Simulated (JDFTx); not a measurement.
**Run report: CO, solvation calculation**

The run: solvation calculation of CO (2 atoms in the cell). Method and program: Kohn-Sham DFT of a periodic cell, OLYP, PseudoDojo-SR-PBE-0.5-standard, no spin polarisation (JDFTx 1.7.0 (patched build)).

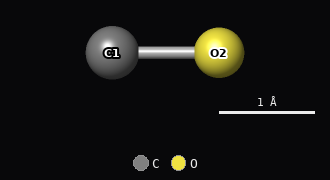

The input geometry (ball-and-stick view of the molecule without its box, seen on its broad side; atoms are numbered from 1 in the order of the input). An atom can appear more than once, as a periodic image. Bond lengths as drawn: C–O 1.12 Å.

## Input file
```
lattice \
   10.0000000000     0.0000000000     0.0000000000 \
    0.0000000000    10.0000000000     0.0000000000 \
    0.0000000000     0.0000000000    10.0000000000
latt-scale 1.889726124626 1.889726124626 1.889726124626
coords-type Lattice
ion C      0.5492900000     0.4865900000     0.5281200000 1
ion O      0.4533100000     0.5176100000     0.4786800000 1

ion-species pseudo/C.upf
ion-species pseudo/O.upf
elec-cutoff 42
elec-ex-corr gga-x-optx gga-c-lyp
kpoint-folding 1 1 1
elec-n-bands 5
electronic-minimize nIterations 100 energyDiffThreshold 1e-06
fluid LinearPCM
pcm-variant GLSSA13
fluid-solvent H2O
fluid-minimize nIterations 200 knormThreshold 1e-10
initial-state vacuum.$VAR
core-overlap-check none
forces-output-coords Cartesian

dump-name fluid.$VAR
dump End Ecomponents EigStats BandEigs Kpoints Forces ElecDensity Dtot KEdensity
```

Command:
```bash
jdftx -c 1 -i fluid.in -o fluid.out
```

## What the program printed
```
*************** JDFTx 1.7.0 (patched build) ***************

Input parsed successfully to the following command list (including defaults):

basis kpoint-dependent
coords-type Lattice
core-overlap-check none
coulomb-interaction Periodic
davidson-band-ratio 1.1
dump End Forces ElecDensity KEdensity Dtot BandEigs EigStats Ecomponents Kpoints
dump-name fluid.$VAR
elec-cutoff 42
elec-eigen-algo Davidson
elec-ex-corr gga-x-optx gga-c-lyp
elec-n-bands 5 1
electronic-minimize  \
	dirUpdateScheme      FletcherReeves \
	linminMethod         DirUpdateRecommended \
	nIterations          100 \
	history              15 \
	knormThreshold       0 \
	maxThreshold         no \
	energyDiffThreshold  1e-06 \
	nEnergyDiff          2 \
	convergeAll          no \
	alphaTstart          1 \
	alphaTmin            1e-10 \
	updateTestStepSize   yes \
	alphaTreduceFactor   0.1 \
	alphaTincreaseFactor 3 \
	nAlphaAdjustMax      3 \
	wolfeEnergy          0.0001 \
	wolfeGradient        0.9 \
	abortOnFailedStep    no \
	fdTest               no
exchange-regularization WignerSeitzTruncated
fluid LinearPCM 298.000000 1.013250
fluid-ex-corr lda-TF lda-PZ
fluid-gummel-loop 10 1.000000e-05
fluid-minimize  \
	dirUpdateScheme      PolakRibiere \
	linminMethod         DirUpdateRecommended \
	nIterations          200 \
	history              15 \
	knormThreshold       1e-10 \
	maxThreshold         no \
	energyDiffThreshold  0 \
	nEnergyDiff          2 \
	convergeAll          no \
	alphaTstart          1 \
	alphaTmin            1e-10 \
	updateTestStepSize   yes \
	alphaTreduceFactor   0.1 \
	alphaTincreaseFactor 3 \
	nAlphaAdjustMax      6 \
	wolfeEnergy          0.0001 \
	wolfeGradient        0.9 \
	abortOnFailedStep    no \
	fdTest               no
fluid-solvent H2O 55.338 ScalarEOS \
	epsBulk 78.4 \
	pMol 0.92466 \
	epsInf 1.77 \
	Pvap 1.06736e-10 \
	sigmaBulk 4.62e-05 \
	Rvdw 2.61727 \
	Res 1.42 \
	tauNuc 343133 \
	poleEl 15 7 1
forces-output-coords Cartesian
initial-state vacuum.$VAR
ion C   0.549290000000000   0.486590000000000   0.528120000000000 1
ion O   0.453310000000000   0.517610000000000   0.478680000000000 1
ion-species pseudo/C.upf
ion-species pseudo/O.upf
ion-width Ecut
ionic-minimize  \
	dirUpdateScheme      L-BFGS \
	linminMethod         DirUpdateRecommended \
	nIterations          0 \
	history              15 \
	knormThreshold       0.0001 \
	maxThreshold         no \
	energyDiffThreshold  1e-06 \
	nEnergyDiff          2 \
	convergeAll          no \
	alphaTstart          1 \
	alphaTmin            1e-10 \
	updateTestStepSize   yes \
	alphaTreduceFactor   0.1 \
	alphaTincreaseFactor 3 \
	nAlphaAdjustMax      3 \
	wolfeEnergy          0.0001 \
	wolfeGradient        0.9 \
	abortOnFailedStep    no \
	fdTest               no
kpoint   0.000000000000   0.000000000000   0.000000000000  1.00000000000000
kpoint-folding 1 1 1
latt-move-scale 1 1 1
latt-scale 1.88973 1.88973 1.88973
lattice  \
	  10.000000000000000    0.000000000000000    0.000000000000000  \
	   0.000000000000000   10.000000000000000    0.000000000000000  \
	   0.000000000000000    0.000000000000000   10.000000000000000
lattice-minimize  \
	dirUpdateScheme      L-BFGS \
	linminMethod         DirUpdateRecommended \
	nIterations          0 \
	history              15 \
	knormThreshold       0 \
	maxThreshold         no \
	energyDiffThreshold  1e-06 \
	nEnergyDiff          2 \
	convergeAll          no \
	alphaTstart          1 \
	alphaTmin            1e-10 \
	updateTestStepSize   yes \
	alphaTreduceFactor   0.1 \
	alphaTincreaseFactor 3 \
	nAlphaAdjustMax      3 \
	wolfeEnergy          0.0001 \
	wolfeGradient        0.9 \
	abortOnFailedStep    no \
	fdTest               no
lcao-params -1 1e-06 0.001
pcm-variant GLSSA13
perturb-minimize  \
	nIterations            0 \
	algorithm              MINRES \
	residualTol            0.0001 \
	residualDiffThreshold  0.0001 \
	CGBypass               no \
	recomputeResidual      no
spintype no-spin
subspace-rotation-factor 1 yes
symmetries automatic
symmetry-threshold 0.0001

---------- Setting up symmetries ----------

Found 48 point-group symmetries of the bravais lattice
Found 1 space-group symmetries with basis
Applied RMS atom displacement 0 bohrs to make symmetries exact.

---------- Initializing the Grid ----------
R =
[      18.8973            0            0  ]
[            0      18.8973            0  ]
[            0            0      18.8973  ]
unit cell volume = 6748.33
G =
[   0.332492          0          0  ]
[          0   0.332492          0  ]
[          0          0   0.332492  ]
Minimum fftbox size, Smin = [  112  112  112  ]
Chosen fftbox size, S = [  112  112  112  ]

---------- Exchange Correlation functional ----------
Initialized LibXC exchange functional 'Handy & Cohen OPTX 01'
Initialized LibXC correlation functional 'Lee, Yang & Parr'

---------- Setting up pseudopotentials ----------
Width of ionic core gaussian charges (only for fluid interactions / plotting) set to 0.274221

Reading pseudopotential file 'pseudo/C.upf':
  'C' pseudopotential, 'PBE' functional
  Generated using ONCVPSP code by D. R. Hamann
  4 valence electrons, 2 orbitals, 4 projectors, 1001 radial grid points, with lMax = 1
    2S    l: 0   occupation:  2.0   eigenvalue: -0.505335
    2P    l: 1   occupation:  2.0   eigenvalue: -0.194238
  Core radius for overlap checks: 1.21 bohrs.

Reading pseudopotential file 'pseudo/O.upf':
  'O' pseudopotential, 'PBE' functional
  Generated using ONCVPSP code by D. R. Hamann
  6 valence electrons, 2 orbitals, 5 projectors, 936 radial grid points, with lMax = 2
    2S    l: 0   occupation:  2.0   eigenvalue: -0.880572
    2P    l: 1   occupation:  4.0   eigenvalue: -0.331869
  Core radius for overlap checks: 1.39 bohrs.

Initialized 2 species with 2 total atoms.

Folded 1 k-points by 1x1x1 to 1 k-points.

---------- Setting up k-points, bands, fillings ----------
No reducable k-points.
Computing the number of bands and number of electrons
Calculating initial fillings.
nElectrons:  10.000000   nBands: 5   nStates: 1

----- Setting up reduced wavefunction bases (one per k-point) -----
average nbasis = 87655.000 , ideal nbasis = 87733.314

---------- Setting up ewald sum ----------
Optimum gaussian width for ewald sums = 6.716411 bohr.
Real space sum over 1331 unit cells with max indices [  5  5  5  ]
Reciprocal space sum over 2197 terms with max indices [  6  6  6  ]

---------- Allocating electronic variables ----------
Reading eigenvalues from 'vacuum.eigenvals'.
Initializing wave functions:  reading from 'vacuum.wfns'
----- createFluidSolver() ----- (Fluid-side solver setup)
   Initializing fluid molecule 'H2O'
     Initializing site 'O'
       Electron density: proportional to exp(-r/0.36935)*erfc((r-0.51523)/0.36823) with norm 6.826
       Charge density: gaussian nuclear width 0.478731 with net site charge 0.826
       Polarizability: cuspless exponential with width 0.32 and norm 3.73
       Hard sphere radius: 2.57003 bohrs
       Positions in reference frame:
         [ +0.000000 +0.000000 +0.000000 ]
     Initializing site 'H'
       Electron density: proportional to exp(-r/0.34641)*erfc((r-0)/0.390882) with norm 0.587
       Charge density: gaussian nuclear width 0.377945 with net site charge -0.413
       Polarizability: cuspless exponential with width 0.39 and norm 3.3
       Positions in reference frame:
         [ +0.000000 -1.441945 +1.122523 ]
         [ +0.000000 +1.441945 +1.122523 ]
     Net charge: 0   dipole magnitude: 0.927204
     Initializing spherical shell mfKernel with radius 2.61727 Bohr
     deltaS corrections:
       site 'O': -7.54299
       site 'H': -6.83917

Correction to mu due to finite nuclear width = -0.000700138
   Cavity determined by nc: 0.00037 and sigma: 0.6
   Effective cavity tension: 5.4e-06 Eh/bohr^2 to account for cavitation and dispersion.

-------- Electronic minimization -----------
	Linear fluid (dielectric constant: 78.4) occupying 0.946572 of unit cell:	Completed after 15 iterations at
ElecMinimize: Iter:   0  Etot: -21.748864905309098  |grad|_K:  1.678e-05  alpha:  1.000e+00
	Linear fluid (dielectric constant: 78.4) occupying 0.946573 of unit cell:	Completed after 3 iterations at
	Linear fluid (dielectric constant: 78.4) occupying 0.946573 of unit cell:	Completed after 0 iterations at
ElecMinimize: Iter:   1  Etot: -21.748978787624367  |grad|_K:  1.136e-05  alpha:  9.217e-01  linmin:  1.218e-02
	Linear fluid (dielectric constant: 78.4) occupying 0.946614 of unit cell:	Completed after 3 iterations at
	Linear fluid (dielectric constant: 78.4) occupying 0.946598 of unit cell:	Completed after 0 iterations at
ElecMinimize: Iter:   2  Etot: -21.749009518548078  |grad|_K:  5.912e-06  alpha:  5.401e-01  linmin:  4.535e-02
	Linear fluid (dielectric constant: 78.4) occupying 0.946566 of unit cell:	Completed after 0 iterations at
	Linear fluid (dielectric constant: 78.4) occupying 0.946557 of unit cell:	Completed after 0 iterations at
ElecMinimize: Iter:   3  Etot: -21.749019793826307  |grad|_K:  3.411e-06  alpha:  6.957e-01  linmin: -6.340e-05
	Linear fluid (dielectric constant: 78.4) occupying 0.946546 of unit cell:	Completed after 0 iterations at
	Linear fluid (dielectric constant: 78.4) occupying 0.946548 of unit cell:	Completed after 0 iterations at
ElecMinimize: Iter:   4  Etot: -21.749022502967691  |grad|_K:  2.147e-06  alpha:  5.312e-01  linmin:  4.189e-06
	Linear fluid (dielectric constant: 78.4) occupying 0.946544 of unit cell:	Completed after 0 iterations at
	Linear fluid (dielectric constant: 78.4) occupying 0.946544 of unit cell:	Completed after 0 iterations at
ElecMinimize: Iter:   5  Etot: -21.749023658460523  |grad|_K:  1.254e-06  alpha:  5.722e-01  linmin:  1.031e-05
	Linear fluid (dielectric constant: 78.4) occupying 0.946537 of unit cell:	Completed after 0 iterations at
	Linear fluid (dielectric constant: 78.4) occupying 0.946537 of unit cell:	Completed after 0 iterations at
ElecMinimize: Iter:   6  Etot: -21.749024095630375  |grad|_K:  8.014e-07  alpha:  6.339e-01  linmin: -8.708e-06
	Linear fluid (dielectric constant: 78.4) occupying 0.946533 of unit cell:	Completed after 0 iterations at
	Linear fluid (dielectric constant: 78.4) occupying 0.946533 of unit cell:	Completed after 0 iterations at
ElecMinimize: Iter:   7  Etot: -21.749024268978594  |grad|_K:  5.871e-07  alpha:  6.159e-01  linmin: -8.482e-06
ElecMinimize: Converged (|Delta Etot|<1.000000e-06 for 2 iters).
Setting wave functions to eigenvectors of Hamiltonian
WARNING: the partial cores' own exchange and correlation, taken off the total, pulls at atoms by up to 3.5e-03 Eh/a0
   and adds -0.000 GPa to the pressure: cores overlap, or the grid is coarse for them. See exc-core.

# Ionic positions in lattice coordinates:
ion C   0.549290000000000   0.486590000000000   0.528120000000000 1
ion O   0.453310000000000   0.517610000000000   0.478680000000000 1

# Forces in Cartesian coordinates:
force C   0.004720443328178  -0.001544062871409   0.002458322209581 1
force O   0.005382034255437  -0.000294298290035   0.003137084246590 1

# Energy components:
   A_diel =       -0.0005636158741664
   Eewald =        3.8322535067281218
       EH =       21.5126834843582131
     Eloc =      -53.8157886605630367
      Enl =       -2.6198484357038470
      Exc =       -6.2070210628585842
 Exc_core =        0.8115312189061861
       KE =       14.7377292960285260
-------------------------------------
     Etot =      -21.7490242689785944

IonicMinimize: Iter:   0  Etot: -21.749024268978594  |grad|_K:  4.528e-04
IonicMinimize: None of the convergence criteria satisfied after 0 iterations.

#--- Lowdin population analysis ---
# oxidation-state C +0.265
# oxidation-state O -0.092

Dumping 'fluid.eigStats' ...
	eMin: -1.066787 at state 0 ( [ +0.000000 +0.000000 +0.000000 ] spin 0 )
	HOMO: -0.316483 at state 0 ( [ +0.000000 +0.000000 +0.000000 ] spin 0 )
	mu  : unavailable
	LUMO: unavailable
	eMax: -0.316483 at state 0 ( [ +0.000000 +0.000000 +0.000000 ] spin 0 )
	HOMO-LUMO gap: unavailable
	Optical gap  : unavailable
Done!
```

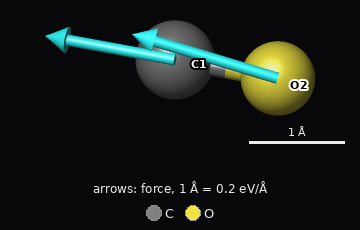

Forces on the atoms as teal arrows (ball-and-stick view of the molecule without its box, seen at a tilt; atoms are numbered from 1 in the order of the input). The largest act on O2 (0.32 eV/Å); C1 (0.28 eV/Å). The geometry is not a stationary point of this energy.

## Results in brief

| quantity | value |
| --- | --- |
| outcome | converged |
| electrons treated | 10 |
| free energy | −591.8211 eV |
| largest force (length of the vector) | 0.321 eV/Å |
| hardware | 1 thread of Intel Xeon (Granite Rapids), 128 GiB of memory available, shared host |
| wall time | 20 s |
| peak memory | 0.44 GiB |

Notes on the run: WARNING: the partial cores' own exchange and correlation, taken off the total, pulls at atoms by up to 3.5e-03 Eh/a0. Points of doubt noted for this run: forces on coarse density grid.
